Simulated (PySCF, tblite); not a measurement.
# CH₂S: changes of charge, part 3 of 3

tblite 0.8.0 and PySCF 2.14.0. Atoms count from 0.

## 18. Harmonic vibrations with GFN2-xTB

What the job is given:

```
{"job": {"kind": "ir", "xc": "GFN2-xTB", "basis": "xTB"}, "charge": -1, "multiplicity": 2}
C     -0.093128     0.110338    -0.071353
S      1.477109    -0.225262    -0.634264
H     -0.681018     0.844818    -0.618447
H     -0.661663    -0.710425     0.361547
```

The log of the run:

```text
mode    cm-1     km/mol
  1     531.6     23.98
  2     912.1      6.28
  3     957.2      2.14
  4    1410.7     84.71
  5    2898.6    208.54
  6    2918.1    175.81
ZPE 57.590  H(298)-E 68.303  G(298)-E -4.975 kJ/mol  S 245.78 J/(mol K)
```

The strongest bands and the atoms that carry them (share of the mass-weighted mode):

| cm⁻¹ | km/mol | atoms |
| --- | --- | --- |
| 532 | 24.0 | H2 38 %, H3 38 %, C0 24 % |
| 912 | 6.3 | C0 60 %, S1 30 % |
| 957 | 2.1 | H3 43 %, H2 43 %, C0 13 % |
| 1411 | 84.7 | H3 45 %, H2 45 % |
| 2899 | 208.5 | H2 46 %, H3 44 %, C0 10 % |
| 2918 | 175.8 | H3 50 %, H2 47 % |

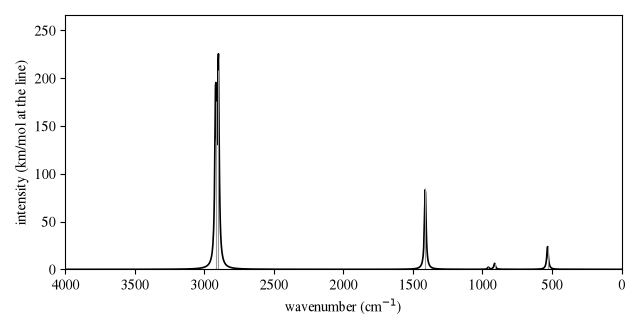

The infrared spectrum from these modes, unscaled. Lines are broadened to a width of 14 cm⁻¹ (Lorentzian).

## 19. Optimising the geometry at PBE0-D3(BJ)/ma-def2-SVP

This step treats CH2S− (doublet), labelled `[CH2][S-]` (the label fixes atoms and charge, not where charge and spin sit).

What the job is given:

```
{"job": {"xc": "PBE0", "basis": "ma-def2-SVP", "d3": "d3bj", "grid": 1, "kind": "geom"}, "charge": -1, "multiplicity": 2}
C     -0.093128     0.110338    -0.071353
S      1.477109    -0.225262    -0.634264
H     -0.681018     0.844818    -0.618447
H     -0.661663    -0.710425     0.361547
```

The log of the run:

```text
step   0  E = -437.14366778  max force = 0.013060
step   1  E = -437.14532412  max force = 0.008526
step   2  E = -437.14558760  max force = 0.002157
step   3  E = -437.14555518  max force = 0.002999
step   4  E = -437.14565880  max force = 0.000196
step   5  E = -437.14565922  max force = 0.000110
optimisation converged
```

It took 4 s on 1 thread of Arm Neoverse V1, shared host.

Step by step:

| step | energy from step 0 (eV) | largest force component (eV/Å) |
| --- | --- | --- |
| 0 | 0.0000 | 0.6716 |
| 1 | -0.0451 | 0.4384 |
| 2 | -0.0522 | 0.1109 |
| 3 | -0.0514 | 0.1542 |
| 4 | -0.0542 | 0.0101 |
| 5 | -0.0542 | 0.0057 |

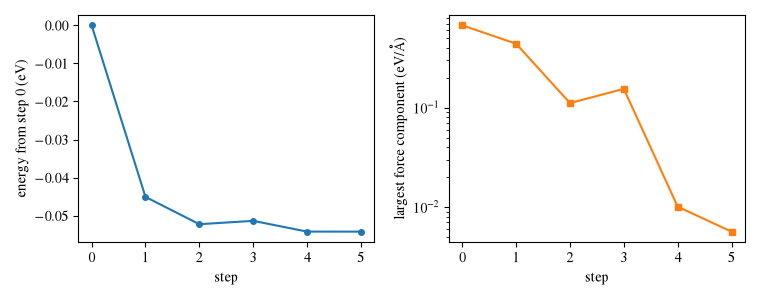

Energy and force, step by step.

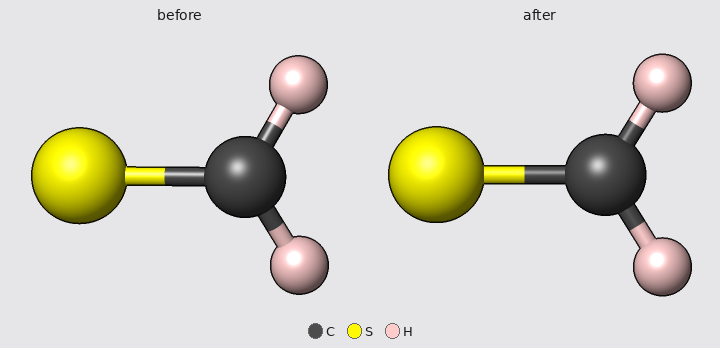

Before and after, at one scale.

Distances of close pairs at the start and the end, largest changes first:

| bond | before (Å) | after (Å) | change (Å) |
| --- | --- | --- | --- |
| C0–S1 | 1.702 | 1.714 | +0.012 |
| C0–H3 | 1.088 | 1.100 | +0.011 |
| C0–H2 | 1.088 | 1.100 | +0.011 |

The next job starts from the end point, and lists it.

| at the end point | value |
| --- | --- |
| point group (found at 0.08 Å tolerance) | C2v |
| rotational constants (GHz, main isotopes) | 286.7, 15.774, 14.951 |
| ⟨S²⟩ | 0.756 |

## 20. Harmonic vibrations (CH2S− (doublet), [CH2][S-]): PBE0-D3(BJ)/ma-def2-SVP

What the job is given:

```
{"job": {"xc": "PBE0", "basis": "ma-def2-SVP", "d3": "d3bj", "grid": 2, "kind": "hessian"}, "charge": -1, "multiplicity": 2}
C     -0.124944     0.022287    -0.210933
S      1.530995    -0.205337    -0.588664
H     -0.688148     0.892058    -0.579169
H     -0.677601    -0.689305     0.419522
```

The log of the run:

```text
coarse grid: 3952 points
cycle   1  E = -437.0540674935  dE = -4.395e-02  |g| = 2.369e-01  |ddm| = 1.494e+00
cycle   2  E = -437.0451725636  dE =  8.895e-03  |g| = 2.945e-01  |ddm| = 1.121e+00
cycle   3  E = -437.1037863491  dE = -5.861e-02  |g| = 1.627e-02  |ddm| = 5.397e-01
cycle   4  E = -437.1037857660  dE =  5.830e-07  |g| = 1.853e-02  |ddm| = 4.960e-02
cycle   5  E = -437.1039926079  dE = -2.068e-04  |g| = 2.910e-03  |ddm| = 2.560e-02
cycle   6  E = -437.1040007728  dE = -8.165e-06  |g| = 1.044e-03  |ddm| = 5.895e-03
final grid: 33704 points
cycle   7  E = -437.1456627236  dE = -5.312e-06  |g| = 3.253e-03  |ddm| = 1.297e-02
cycle   8  E = -437.1456531248  dE =  9.599e-06  |g| = 5.196e-03  |ddm| = 9.268e-03
cycle   9  E = -437.1456688883  dE = -1.576e-05  |g| = 2.803e-04  |ddm| = 6.006e-03
cycle  10  E = -437.1456689592  dE = -7.097e-08  |g| = 1.306e-04  |ddm| = 7.568e-04
cycle  11  E = -437.1456689823  dE = -2.309e-08  |g| = 5.274e-05  |ddm| = 3.884e-04
cycle  12  E = -437.1456689868  dE = -4.530e-09  |g| = 1.526e-05  |ddm| = 1.998e-04
cycle  13  E = -437.1456689871  dE = -2.743e-10  |g| = 5.705e-06  |ddm| = 4.749e-05
cycle  14  E = -437.1456689872  dE = -3.587e-11  |g| = 1.270e-06  |ddm| = 1.433e-05
converged SCF energy = -437.1456689872

mode    cm-1
  1     298.6
  2     885.0
  3     926.0
  4    1397.1
  5    3073.1
  6    3163.0
ZPE 58.275  H(298)-E 69.597  G(298)-E -3.072 kJ/mol  S 243.73 J/(mol K)
```

Wall time 12 s (1 thread of Arm Neoverse V1, shared host); peak memory 0.6 GiB.

Zero-point energy 58.27 kJ/mol (xTB gave 57.59).

## 21. Single point (CH2S): wB97X-D3(BJ)/ma-def2-TZVP

Geometry: PBE0-D3(BJ)/ma-def2-SVP, that of another charge or spin state.

What the job is given:

```
{"job": {"kind": "sp", "xc": "wB97X", "basis": "ma-def2-TZVP", "d3": "d3bj", "grid": 2}, "charge": 0, "multiplicity": 1}
C     -0.124944     0.022287    -0.210933
S      1.530995    -0.205337    -0.588664
H     -0.688148     0.892058    -0.579169
H     -0.677601    -0.689305     0.419522
```

The log of the run:

```text
coarse grid: 3952 points
cycle   1  E = -437.4376772901  dE = -4.188e-02  |g| = 4.315e-01  |ddm| = 1.368e+00
cycle   2  E = -437.4001538207  dE =  3.752e-02  |g| = 6.484e-01  |ddm| = 7.717e-01
cycle   3  E = -437.5053606435  dE = -1.052e-01  |g| = 4.938e-02  |ddm| = 3.981e-01
cycle   4  E = -437.5062050346  dE = -8.444e-04  |g| = 1.173e-02  |ddm| = 6.628e-02
cycle   5  E = -437.5062984776  dE = -9.344e-05  |g| = 4.707e-03  |ddm| = 2.596e-02
cycle   6  E = -437.5063155731  dE = -1.710e-05  |g| = 1.605e-03  |ddm| = 1.419e-02
cycle   7  E = -437.5063172346  dE = -1.661e-06  |g| = 5.362e-04  |ddm| = 3.872e-03
final grid: 33704 points
cycle   8  E = -437.5072200671  dE = -9.395e-06  |g| = 2.959e-03  |ddm| = 1.209e-02
cycle   9  E = -437.5072191328  dE =  9.343e-07  |g| = 3.683e-03  |ddm| = 3.858e-03
cycle  10  E = -437.5072224155  dE = -3.283e-06  |g| = 1.592e-04  |ddm| = 2.342e-03
cycle  11  E = -437.5072224311  dE = -1.567e-08  |g| = 1.014e-04  |ddm| = 3.130e-04
cycle  12  E = -437.5072224359  dE = -4.812e-09  |g| = 3.334e-05  |ddm| = 1.484e-04
converged SCF energy = -437.5072224359
```

It took 0.85 s on 1 thread of Arm Neoverse V1, shared host.

## 22. Single point (CH₂S− (doublet), [CH2][S-]): wB97X-D3(BJ)/ma-def2-TZVP

Geometry: PBE0-D3(BJ)/ma-def2-SVP.

What the job is given:

```
{"job": {"kind": "sp", "xc": "wB97X", "basis": "ma-def2-TZVP", "d3": "d3bj", "grid": 2}, "charge": -1, "multiplicity": 2}
C     -0.124944     0.022287    -0.210933
S      1.530995    -0.205337    -0.588664
H     -0.688148     0.892058    -0.579169
H     -0.677601    -0.689305     0.419522
```

The log of the run:

```text
final grid: 33704 points
cycle   1  E = -437.5208322092  dE = -1.863e-02  |g| = 1.794e-01  |ddm| = 4.674e-01
cycle   2  E = -437.5245170161  dE = -3.685e-03  |g| = 1.643e-01  |ddm| = 3.130e-01
cycle   3  E = -437.5377403918  dE = -1.322e-02  |g| = 1.835e-02  |ddm| = 1.083e-01
cycle   4  E = -437.5379827448  dE = -2.424e-04  |g| = 6.370e-03  |ddm| = 2.838e-02
cycle   5  E = -437.5381323757  dE = -1.496e-04  |g| = 2.907e-03  |ddm| = 4.071e-02
cycle   6  E = -437.5381758793  dE = -4.350e-05  |g| = 1.278e-03  |ddm| = 2.501e-02
cycle   7  E = -437.5381839362  dE = -8.057e-06  |g| = 3.912e-04  |ddm| = 8.987e-03
cycle   8  E = -437.5381846586  dE = -7.224e-07  |g| = 1.663e-04  |ddm| = 2.210e-03
cycle   9  E = -437.5381847623  dE = -1.036e-07  |g| = 5.023e-05  |ddm| = 1.357e-03
cycle  10  E = -437.5381847692  dE = -6.948e-09  |g| = 9.905e-06  |ddm| = 3.788e-04
converged SCF energy = -437.5381847692
```

Wall time 1.9 s (1 thread of Arm Neoverse V1, shared host).

## 23. Single point (CH₂S− (doublet), [CH2][S-]): wB97X-D3(BJ)/ma-def2-TZVP in N,N-dimethylformamide

Geometry: PBE0-D3(BJ)/ma-def2-SVP.

What the job is given:

```
{"job": {"kind": "sp", "xc": "wB97X", "basis": "ma-def2-TZVP", "d3": "d3bj", "grid": 2, "solvent": "N,N-dimethylformamide"}, "charge": -1, "multiplicity": 2}
C     -0.124944     0.022287    -0.210933
S      1.530995    -0.205337    -0.588664
H     -0.688148     0.892058    -0.579169
H     -0.677601    -0.689305     0.419522
```

The log of the run:

```text
final grid: 33704 points
cycle   1  E = -437.6369054296  dE = -2.726e-03  |g| = 1.963e-02  |ddm| = 2.182e-01
cycle   2  E = -437.6372872319  dE = -3.818e-04  |g| = 1.084e-02  |ddm| = 7.334e-02
cycle   3  E = -437.6373771180  dE = -8.989e-05  |g| = 3.735e-03  |ddm| = 2.066e-02
cycle   4  E = -437.6374223037  dE = -4.519e-05  |g| = 1.745e-03  |ddm| = 2.064e-02
cycle   5  E = -437.6374371028  dE = -1.480e-05  |g| = 9.271e-04  |ddm| = 7.158e-03
cycle   6  E = -437.6374422112  dE = -5.108e-06  |g| = 2.818e-04  |ddm| = 5.482e-03
cycle   7  E = -437.6374423198  dE = -1.086e-07  |g| = 1.117e-04  |ddm| = 6.062e-04
cycle   8  E = -437.6374423421  dE = -2.236e-08  |g| = 1.502e-05  |ddm| = 4.551e-04
cycle   9  E = -437.6374423428  dE = -6.805e-10  |g| = 3.102e-06  |ddm| = 9.299e-05
converged SCF energy = -437.6374423428
```

Run time: 1.7 s. Hardware: 1 thread of Arm Neoverse V1, shared host.

## 24. Changes of charge: wB97X-D3(BJ)/ma-def2-TZVP

This step combines the energies above: geometries from PBE0-D3(BJ)/ma-def2-SVP, zero-point and thermal terms from PBE0-D3(BJ)/ma-def2-SVP.

What the job is given:

```
{"job": {"kind": "rx", "dirs": [1, -1], "geom": {"xc": "PBE0", "basis": "ma-def2-SVP", "d3": "d3bj", "grid": 1}, "hess": 1, "level": {"xc": "wB97X", "basis": "ma-def2-TZVP", "d3": "d3bj", "solvents": ["N,N-dimethylformamide"]}}, "charge": 0, "multiplicity": 1}
C     -0.100015     0.016859    -0.204688
S      1.452509    -0.195374    -0.568340
H     -0.676394     0.878825    -0.573974
H     -0.655269    -0.690387     0.430193
```

Output (the driver's rows laid out field by field):

```text
ionisation and electron attachment, wB97X-D3(BJ)/ma-def2-TZVP // PBE0-D3(BJ)/ma-def2-SVP

row 1
  change                  oxidation
  charge                  1
  multiplicity            2
  vertical_ev             9.3859
  vertical_s2             0.762
  formula                 CH2S
  smiles                  C=[S+]
  kept                    yes
  pieces                  1
  point_group             C2v
  adiabatic_electronic_ev 9.3699
  adiabatic_ev            9.34
  free_energy_ev          9.3219
  s2                      0.761
  bonds_moved             0 1 1.609 1.591; 0 3 1.101 1.108; 0 2 1.101 1.108
  spin_on                 1 S 1.014; 0 C -0.109
  charge_moved            1 S 0.712; 2 H 0.109; 3 H 0.109
  vertical_back_ev        9.3617
  relaxation_parent_ev    0.0082
  relaxation_ion_ev       0.016
  reorganisation_ev       0.0242
  solution                solvent N,N-dimethylformamide, absolute_potential_v 6.5403, solvation_parent_kj -11.62, solvation_ion_kj -280.0

row 2
  change                  reduction
  charge                  -1
  multiplicity            2
  vertical_ev             0.4361
  vertical_s2             0.756
  formula                 CH2S
  smiles                  [CH2][S-]
  kept                    yes
  pieces                  1
  point_group             C2v
  adiabatic_electronic_ev 0.5825
  adiabatic_ev            0.6538
  free_energy_ev          0.6817
  s2                      0.757
  bonds_moved             0 1 1.609 1.714
  spin_on                 0 C 0.723; 1 S 0.318
  charge_moved            1 S -0.575; 0 C -0.285
  vertical_back_ev        0.8425
  relaxation_parent_ev    0.26
  relaxation_ion_ev       0.1464
  reorganisation_ev       0.4064
  solution                solvent N,N-dimethylformamide, absolute_potential_v 3.2623, solvation_parent_kj -11.62, solvation_ion_kj -260.6
```

It took 53 s on 1 thread of Arm Neoverse V1, shared host.

Energy taken up on oxidation, or given off on reduction (eV; adiabatic with zero-point energy):

| change | product | vertical | adiabatic | free energy | reorganisation | ⟨S²⟩ |
| --- | --- | --- | --- | --- | --- | --- |
| oxidation (multiplicity 2) | C=[S+] | 9.39 | 9.34 | 9.32 | 0.02 | 0.76 |
| reduction (multiplicity 2) | [CH2][S-] | 0.44 | 0.65 | 0.68 | 0.41 | 0.76 |

On oxidation to multiplicity 2 charge changes most on S1 (+0.71 e), H2 (+0.11 e), H3 (+0.11 e); the spin sits on S1 (1.01), C0 (-0.11); the bond C0–S1 goes from 1.609 to 1.591 Å; the absolute potential is 6.54 V in N,N-dimethylformamide.

On reduction to multiplicity 2 charge changes most on S1 (-0.57 e), C0 (-0.28 e); the spin sits on C0 (0.72), S1 (0.32); the bond C0–S1 goes from 1.609 to 1.714 Å; the absolute potential is 3.26 V in N,N-dimethylformamide.

## 25. Summary of results

The summary covers parts 1 to 3.

| quantity | value |
| --- | --- |
| strongest single infrared mode (GFN2-xTB) | 890 cm⁻¹, 11 km/mol |
| zero-point energy (GFN2-xTB) | 14.9 kcal/mol |
| point group | C2v |
| rotational constants (main isotopes) | 288.92, 17.72, 16.70 GHz |
| ionisation energy (wB97X-D3(BJ)/ma-def2-TZVP) | vertical 9.39 eV, adiabatic 9.34 eV |
| electron affinity (wB97X-D3(BJ)/ma-def2-TZVP) | vertical 0.44 eV, adiabatic 0.65 eV |

In words: All 6 modes are real, so the xTB geometry is a minimum. The strongest single mode, at 890 cm⁻¹, moves mainly H2 and H3. Unscaled tight-binding wavenumbers are off by several per cent, some by more. Its intensities can rank the bands wrongly. The optimisation took 2 steps and gained 0.013 eV; among the close pairs (by a distance rule), C0–H2 changed most, from 1.082 to 1.101 Å (PBE0/ma-def2-SVP). At wB97X-D3(BJ)/ma-def2-TZVP, relaxation with the zero-point term after oxidation moves the energy taken up from 9.39 eV (vertical) to 9.34 eV (adiabatic, with zero-point energy). At wB97X-D3(BJ)/ma-def2-TZVP, relaxation with the zero-point term after reduction moves the energy given off from 0.44 eV (vertical) to 0.65 eV (adiabatic, with zero-point energy).
